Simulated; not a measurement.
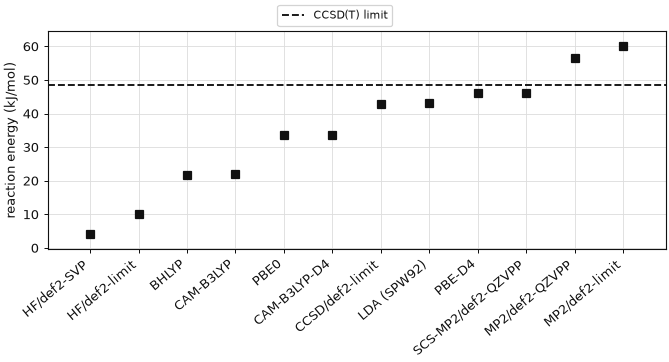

Electronic reaction energy of CH₈S₂Si₂ ([SiH3][SiH2]SCS) + H₂O (O) → CH₄OS (OCS) + Si₂H₆S ([SiH3][SiH2]S) (SMILES in brackets) at several levels (functionals in def2-TZVPP unless a basis is named), isolated molecules at PBE0-D4 triple-zeta geometries, minima by their frequencies, no zero-point or thermal terms. The line is frozen-core CCSD(T) at the basis limit (MP2 extrapolated from triple and quadruple zeta, plus CCSD(T) less MP2 in a smaller set). No dispersion term is added to BHLYP, CAM-B3LYP and PBE0. The distance of HF/def2-SVP, SCS-MP2/def2-QZVPP and MP2/def2-QZVPP to the limit includes basis error. The limit lies 7.8 kJ/mol from CCSD(T)/def2-TZVPP, so the line itself is uncertain by a part of that.

### Which level comes closest to the line (CCSD(T) limit), and which misses most?

Closest SCS-MP2/def2-QZVPP (46.3 kJ/mol), against 48.5 kJ/mol; farthest HF/def2-SVP (4.1 kJ/mol).

### What do zero-point energy and temperature add?

Zero-point change −1.5 kJ/mol; at 298.15 K and 1 bar the CCSD(T) limit plus thermal terms gives an enthalpy of reaction of 44.6 and a free energy of 35.3 kJ/mol (harmonic PBE0-D4 modes, ideal gas).

Note: one conformer of each flexible molecule.
